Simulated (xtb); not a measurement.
Energy and gradient calculation of Si3H7SCl

System: Si3H7SCl.
Method: GFN1-xTB (xtb 6.7.1).

The geometry comes from this level: GFN2-xTB.

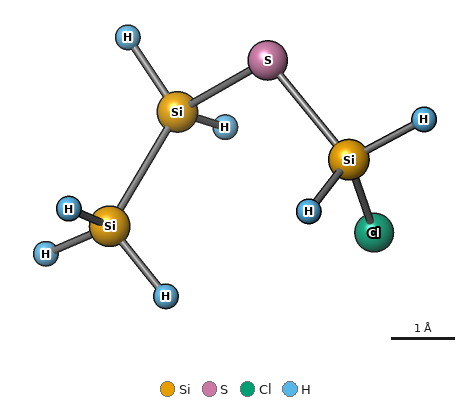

*The structure as given in the input (ball-and-stick view, seen at a tilt).*

The input (in.coord)
```
$coord angs
    -1.0563600     0.9836600     1.3853100  Si
     1.1474400     0.5904900     0.7963100  Si
     1.4134700    -1.3806100    -0.1045800  S
     0.0624100    -1.4717600    -1.7487200  Si
    -0.0353300     0.2889600    -2.7333400  Cl
    -1.5964700    -0.0425700     2.2824000  H
    -1.9460000     1.0369000     0.2199400  H
    -1.1470000     2.2733100     2.0724500  H
     2.1119100     0.4652900     1.8843800  H
     1.7115700     1.5155700    -0.1871500  H
     0.6069200    -2.4952500    -2.6185100  H
    -1.2725600    -1.7639900    -1.2484900  H
$end
```

File xcontrol
```
$chrg 0
$spin 0
$end
```

Run as:
```bash
xtb in.coord --json --gfn 1 --grad -I xcontrol > out.txt 2> xtb.err
```

What the program printed
```
* xtb version 6.7.1
   ID    Z sym.   atoms
    1   14 Si     1, 2, 4
    2   16 S      3
    3   17 Cl     5
    4    1 H      6-12

           -------------------------------------------------
          |                Calculation Setup                |
           -------------------------------------------------

          program call               : xtb in.coord --json --gfn 1 --grad -I xcontrol
          coordinate file            : in.coord
          omp threads                :                     1

           -------------------------------------------------
          |                 G F N 1 - x T B                 |
           -------------------------------------------------

      * Hamiltonian:
        H0-scaling (s, p, d)           1.850000    2.250000    2.000000
        zeta-weighting                 0.000000
      * Dispersion:
        s8                             2.400000
        a1                             0.630000
        a2                             5.000000
        s9                             0.000000
      * Repulsion:
        kExp                           1.500000
        rExp                           1.000000
      * Coulomb:
        alpha                          2.000000
        third order                    atomic
        anisotropic                    false
      * Halogen bond correction:
        rad-scale                      1.300000
        damping                        0.440000

          ...................................................
          :                      SETUP                      :
          :.................................................:
          :  # basis functions                  64          :
          :  # atomic orbitals                  59          :
          :  # shells                           29          :
          :  # electrons                        32          :
          :  # halogen bonds                     1          :
          :  max. iterations                   250          :
          :  Hamiltonian                  GFN1-xTB          :
          :  restarted?                      false          :
          :  GBSA solvation                  false          :
          :  PC potential                    false          :
          :  electronic temp.          300.0000000     K    :
          :  accuracy                    1.0000000          :
          :  -> integral cutoff          0.2500000E+02      :
          :  -> integral neglect         0.1000000E-07      :
          :  -> SCF convergence          0.1000000E-05 Eh   :
          :  -> wf. convergence          0.2000000E-04 e    :
          :  Broyden damping             0.4000000          :
          :  net charge                          0          :
          :  unpaired electrons                  0          :
          ...................................................

 iter      E             dE          RMSdq      gap      omega  full diag
   1    -17.5266203 -0.175266E+02  0.555E+00    4.17       0.0  T
   2    -17.5496151 -0.229948E-01  0.315E+00    4.28       1.0  T
   3    -17.5462887  0.332637E-02  0.867E-01    4.02       1.0  T
   4    -17.5536540 -0.736534E-02  0.242E-01    4.15       1.0  T
   5    -17.5538608 -0.206743E-03  0.344E-02    4.18       1.0  T
   6    -17.5538703 -0.949163E-05  0.141E-02    4.17       2.0  T
   7    -17.5538709 -0.678981E-06  0.475E-03    4.17       6.1  T
   8    -17.5538710 -0.982823E-07  0.193E-03    4.17      15.0  T
   9    -17.5538711 -0.124466E-07  0.434E-04    4.17      66.5  T
  10    -17.5538711 -0.117714E-08  0.598E-05    4.17     482.3  T
  11    -17.5538711 -0.137490E-10  0.888E-06    4.17    3249.8  T

   *** convergence criteria satisfied after 11 iterations ***

         #    Occupation            Energy/Eh            Energy/eV
      -------------------------------------------------------------
         1        2.0000           -0.9206807             -25.0530
       ...           ...                  ...                  ...
        10        2.0000           -0.4787350             -13.0270
        11        2.0000           -0.4732395             -12.8775
        12        2.0000           -0.4672146             -12.7136
        13        2.0000           -0.4543857             -12.3645
        14        2.0000           -0.4469806             -12.1630
        15        2.0000           -0.4322477             -11.7621
        16        2.0000           -0.4112211             -11.1899 (HOMO)
        17                         -0.2579215              -7.0184 (LUMO)
        18                         -0.2554883              -6.9522
        19                         -0.2049021              -5.5757
        20                         -0.1962662              -5.3407
        21                         -0.1850985              -5.0368
       ...                                ...                  ...
        59                          1.6664941              45.3476
      -------------------------------------------------------------
                  HL-Gap            0.1532996 Eh            4.1715 eV
             Fermi-level           -0.3345713 Eh           -9.1041 eV

 SCC (total)                   0 d,  0 h,  0 min,  0.019 sec
 SCC setup                      ...        0 min,  0.000 sec (  0.472%)
 Dispersion                     ...        0 min,  0.000 sec (  0.216%)
 classical contributions        ...        0 min,  0.000 sec (  0.109%)
 integral evaluation            ...        0 min,  0.005 sec ( 24.537%)
 iterations                     ...        0 min,  0.005 sec ( 28.153%)
 molecular gradient             ...        0 min,  0.009 sec ( 45.472%)
 printout                       ...        0 min,  0.000 sec (  0.991%)

         :::::::::::::::::::::::::::::::::::::::::::::::::::::
         ::                     SUMMARY                     ::
         :::::::::::::::::::::::::::::::::::::::::::::::::::::
         :: total energy             -17.453327517991 Eh    ::
         :: gradient norm              0.039851320870 Eh/a0 ::
         :: HOMO-LUMO gap              4.171494166664 eV    ::
         ::.................................................::
         :: SCC energy               -17.553871057421 Eh    ::
         :: -> electrostatic           0.010794045910 Eh    ::
         :: repulsion energy           0.107240011647 Eh    ::
         :: dispersion energy         -0.006696472216 Eh    ::
         :: halogen bond corr.         0.000000000000 Eh    ::
         :: add. restraining           0.000000000000 Eh    ::
         :: total charge              -0.000000000000 e     ::
         :::::::::::::::::::::::::::::::::::::::::::::::::::::

           -------------------------------------------------
          |                Property Printout                |
           -------------------------------------------------

    * Orbital Energies and Occupations

         #    Occupation            Energy/Eh            Energy/eV
      -------------------------------------------------------------
         1        2.0000           -0.9206807             -25.0530
       ...           ...                  ...                  ...
         4        2.0000           -0.6119486             -16.6520
         5        2.0000           -0.5994893             -16.3129
         6        2.0000           -0.4981238             -13.5546
         7        2.0000           -0.4978021             -13.5459
         8        2.0000           -0.4923103             -13.3964
         9        2.0000           -0.4804931             -13.0749
        10        2.0000           -0.4787350             -13.0270
        11        2.0000           -0.4732395             -12.8775
        12        2.0000           -0.4672146             -12.7136
        13        2.0000           -0.4543857             -12.3645
        14        2.0000           -0.4469806             -12.1630
        15        2.0000           -0.4322477             -11.7621
        16        2.0000           -0.4112211             -11.1899 (HOMO)
        17                         -0.2579215              -7.0184 (LUMO)
        18                         -0.2554883              -6.9522
        19                         -0.2049021              -5.5757
        20                         -0.1962662              -5.3407
        21                         -0.1850985              -5.0368
        22                         -0.1784453              -4.8557
        23                         -0.1722150              -4.6862
        24                         -0.1170357              -3.1847
        25                         -0.1132847              -3.0826
        26                         -0.0984597              -2.6792
        27                         -0.0866660              -2.3583
       ...                                ...                  ...
        59                          1.6664941              45.3476
      -------------------------------------------------------------
                  HL-Gap            0.1532996 Eh            4.1715 eV
             Fermi-level           -0.3345713 Eh           -9.1041 eV

  Mulliken/CM5 charges         n(s)   n(p)   n(d)
     1Si    0.18103 -0.07215   1.337  2.051  0.431
     2Si    0.21677  0.02115   1.289  1.862  0.632
     3S    -0.17209 -0.13018   1.868  4.316 -0.012
     4Si    0.31763  0.07247   1.179  1.631  0.872
     5Cl   -0.09078 -0.04584   1.886  5.213 -0.009
     6H    -0.06504  0.01958   1.065  0.000  0.000
     7H    -0.06539  0.01947   1.065  0.000  0.000
     8H    -0.07075  0.01440   1.071  0.000  0.000
     9H    -0.06203  0.02551   1.062  0.000  0.000
    10H    -0.06504  0.02192   1.065  0.000  0.000
    11H    -0.05919  0.03031   1.059  0.000  0.000
    12H    -0.06513  0.02336   1.065  0.000  0.000

Wiberg/Mayer (AO) data.
largest (>0.10) Wiberg bond orders for each atom

 ---------------------------------------------------------------------------
     #   Z sym  total        # sym  WBO       # sym  WBO       # sym  WBO
 ---------------------------------------------------------------------------
     1  14 Si   3.949 --     2 Si   1.011     8 H    0.918     6 H    0.914
                             7 H    0.912
     2  14 Si   4.322 --     3 S    1.195     1 Si   1.011     9 H    0.907
                            10 H    0.906     4 Si   0.146
     3  16 S    2.555 --     4 Si   1.209     2 Si   1.195
     4  14 Si   4.646 --     5 Cl   1.406     3 S    1.209    11 H    0.930
                            12 H    0.927     2 Si   0.146
     5  17 Cl   1.490 --     4 Si   1.406
     6   1 H    0.989 --     1 Si   0.914
     7   1 H    0.989 --     1 Si   0.912
     8   1 H    0.988 --     1 Si   0.918
     9   1 H    0.992 --     2 Si   0.907
    10   1 H    0.992 --     2 Si   0.906
    11   1 H    0.992 --     4 Si   0.930
    12   1 H    0.992 --     4 Si   0.927
 ---------------------------------------------------------------------------

Topologies differ in total number of bonds
Writing topology from bond orders to xtbtopo.mol

 dipole moment from electron density (au)
     X       Y       Z
  -0.3098  -0.0459   0.0231  total (Debye):    0.798

           -------------------------------------------------
          | TOTAL ENERGY              -17.453327517991 Eh   |
          | GRADIENT NORM               0.039851320870 Eh/α |
          | HOMO-LUMO GAP               4.171494166664 eV   |
           -------------------------------------------------

------------------------------------------------------------------------
------------------------------------------------------------------------
 total:
 *  cpu-time:     0 d,  0 h,  0 min,  0.027 sec
 * ratio c/w:     1.000 speedup
 SCF:
 *  cpu-time:     0 d,  0 h,  0 min,  0.019 sec
 * ratio c/w:     1.000 speedup
```

Standard error
```
normal termination of xtb
```

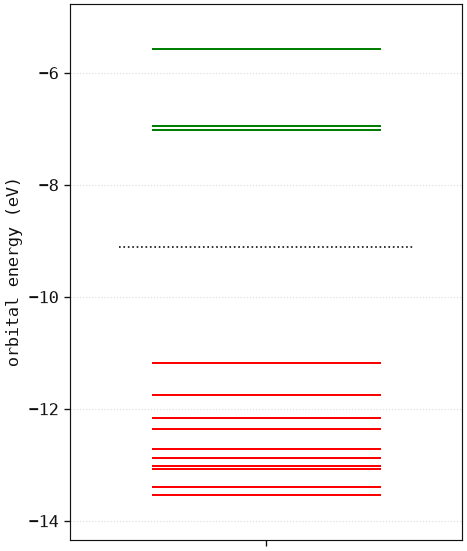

*Orbital energies near the frontier; the dotted line parts filled from empty levels, and levels within 0.02 eV of each other stand side by side.*

Highest filled −11.19 eV, lowest empty −7.02 eV, 4.17 eV apart.

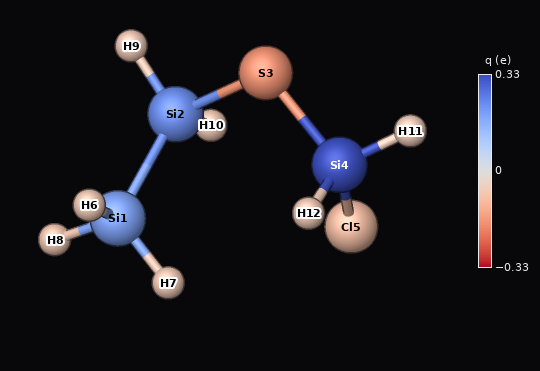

*Mulliken charges, as the colour of each atom (ball-and-stick view, seen at an oblique angle; atoms are numbered from 1 in the order of the input).*

By element: Si +0.18 to +0.32, S −0.17, Cl −0.09 and H −0.07 to −0.06 e.

Results in brief

```tsv
quantity	value
outcome	converged
electrons treated	32
total energy	−17.453328 hartree
dispersion energy	−0.006696 hartree
basis functions	64
largest force	1.577 eV/Å
HOMO	−11.19 eV
LUMO	−7.02 eV
dipole moment	0.80 D
hardware	1 thread of Intel Xeon (Sapphire Rapids), 64 GiB of memory available, shared host
peak memory	0.07 GiB
```
